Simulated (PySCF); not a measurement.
**Single-point calculation of GaF2**

- system: GaF2, multiplicity 2
- method: UKS-based PBE0, Ga def2-TZVP, F def2-TZVP; non-relativistic Hamiltonian; density fitting (PySCF 2.14.0)

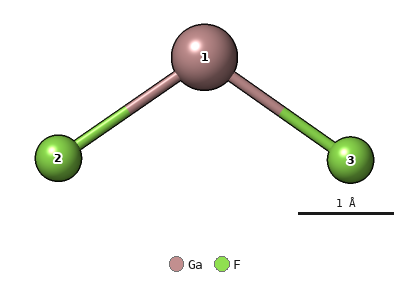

**Figure 1.** The structure as given in the input (ball-and-stick view, seen at a tilt; atoms are numbered from 1 in the order of the input). Sticks mark near contacts. Bond lengths as drawn: F–Ga 1.88 Å.

The input
```python
from pyscf import gto, scf, dft
mol = gto.M(atom='''
Ga     0.000000     0.000000     0.000000
F      1.540000     0.000000     1.078300
F     -1.540000     0.000000     1.078300''',
    basis={'Ga': 'def2-TZVP', 'F': 'def2-TZVP'},
    charge=0, spin=1)
mf = dft.UKS(mol, xc='PBE0')
mf.grids.atom_grid = (50, 194)
aux = {'Ga': 'def2-universal-JKFIT', 'F': 'def2-universal-JKFIT'}
mf = mf.density_fit(auxbasis=aux)
mf.conv_tol = 1e-08
mf.diis_space = 10
mf.max_cycle = 60
mf.init_guess = 'minao'
mf.verbose = 4
mf.kernel()
```

The script is an equivalent of the set-up of the self-consistent field. The run itself was carried out by a driver, which started from the orbitals of the step before it where there was one and computed the further properties.

Run on 4 threads of Arm Neoverse V2, 24 GiB of memory available, shared host.

Command:
```bash
OMP_NUM_THREADS=4 python axn.py task.json out
```

The program's output
```
init E= -2123.56384016633
  alpha nocc = 25  HOMO = -0.238878506005996  LUMO = -0.0480447459884123
  beta  nocc = 24  HOMO = -0.50223561310116  LUMO = -0.238878506006031
cycle= 1 E= -2124.00939642875  delta_E= -0.446  |g|= 0.823  |ddm|= 1.12
  alpha nocc = 25  HOMO = -0.198073865826448  LUMO = -0.0639895081375954
  beta  nocc = 24  HOMO = -0.194265399648381  LUMO = -0.164424351657873
  HOMO = -0.194265399648  LUMO = -0.164424351658  gap/eV = 0.81202
cycle= 2 E= -2122.86022072132  delta_E= 1.15  |g|= 2.01  |ddm|= 1.46
  alpha nocc = 25  HOMO = -0.30640635460766  LUMO = -0.0489991981345739
  beta  nocc = 24  HOMO = -0.408074065235442  LUMO = -0.202384375016578
  HOMO = -0.306406354608  LUMO = -0.202384375017  gap/eV = 2.83058
cycle= 3 E= -2124.21605343349  delta_E= -1.36  |g|= 0.184  |ddm|= 1.06
  alpha nocc = 25  HOMO = -0.303232782684283  LUMO = -0.0464012260693281
  beta  nocc = 24  HOMO = -0.377768745086547  LUMO = -0.188925613064811
  HOMO = -0.303232782684  LUMO = -0.188925613065  gap/eV = 3.11046
cycle= 4 E= -2124.22258893209  delta_E= -0.00654  |g|= 0.09  |ddm|= 0.128
  alpha nocc = 25  HOMO = -0.310129926915145  LUMO = -0.048022008810733
  beta  nocc = 24  HOMO = -0.38716621833688  LUMO = -0.187526438730401
  HOMO = -0.310129926915  LUMO = -0.18752643873  gap/eV = 3.33621
cycle= 5 E= -2124.22436924125  delta_E= -0.00178  |g|= 0.0135  |ddm|= 0.0411
  alpha nocc = 25  HOMO = -0.308698374970774  LUMO = -0.0466579368271596
  beta  nocc = 24  HOMO = -0.389915345363252  LUMO = -0.184375565653738
  HOMO = -0.308698374971  LUMO = -0.184375565654  gap/eV = 3.38300
cycle= 6 E= -2124.2244704226  delta_E= -0.000101  |g|= 0.00181  |ddm|= 0.013
  alpha nocc = 25  HOMO = -0.30914570666615  LUMO = -0.0468647104479061
  beta  nocc = 24  HOMO = -0.389921451832779  LUMO = -0.18432659968876
  HOMO = -0.309145706666  LUMO = -0.184326599689  gap/eV = 3.39650
cycle= 7 E= -2124.22447454983  delta_E= -4.13e-06  |g|= 0.000691  |ddm|= 0.00379
  alpha nocc = 25  HOMO = -0.309167166333587  LUMO = -0.0469109897837541
  beta  nocc = 24  HOMO = -0.389774945092718  LUMO = -0.184298042898092
  HOMO = -0.309167166334  LUMO = -0.184298042898  gap/eV = 3.39786
cycle= 8 E= -2124.22447494134  delta_E= -3.92e-07  |g|= 0.00016  |ddm|= 0.000937
  alpha nocc = 25  HOMO = -0.309160636128958  LUMO = -0.0469174806386548
  beta  nocc = 24  HOMO = -0.389750413061564  LUMO = -0.184290495948154
  HOMO = -0.309160636129  LUMO = -0.184290495948  gap/eV = 3.39789
cycle= 9 E= -2124.22447497782  delta_E= -3.65e-08  |g|= 5.5e-05  |ddm|= 0.000348
  alpha nocc = 25  HOMO = -0.309161322990875  LUMO = -0.0469192679715107
  beta  nocc = 24  HOMO = -0.389754093487159  LUMO = -0.184295768758417
  HOMO = -0.309161322991  LUMO = -0.184295768758  gap/eV = 3.39776
cycle= 10 E= -2124.22447497997  delta_E= -2.15e-09  |g|= 6.92e-06  |ddm|= 7.89e-05
  alpha nocc = 25  HOMO = -0.309160521792137  LUMO = -0.0469183906265584
  beta  nocc = 24  HOMO = -0.38975622757372  LUMO = -0.18429503732164
  HOMO = -0.309160521792  LUMO = -0.184295037322  gap/eV = 3.39776
```

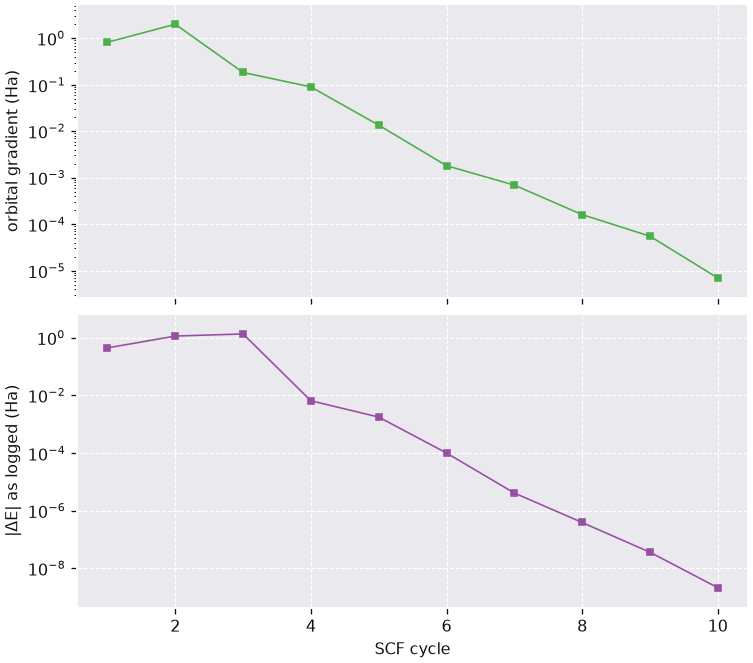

**Figure 2.** Convergence of the self-consistent field: orbital gradient and size of the energy change against the SCF cycle. The residual comes down, with one marked jump up, by a factor of about 2.5, at step 2.

```
Extra cycle  E= -2124.22447497997  delta_E= -4.55e-13  |g|= 1.02e-05  |ddm|= 1.21e-05
converged SCF energy = -2124.22447497997  <S^2> = 0.75381728  2S+1 = 2.0038136
```

Results in brief

```csv
quantity,value
outcome,converged
SCF energy,−2124.224475 hartree
wall time,4.3 s (CPU time 15 s)
peak memory,0.36 GiB
```
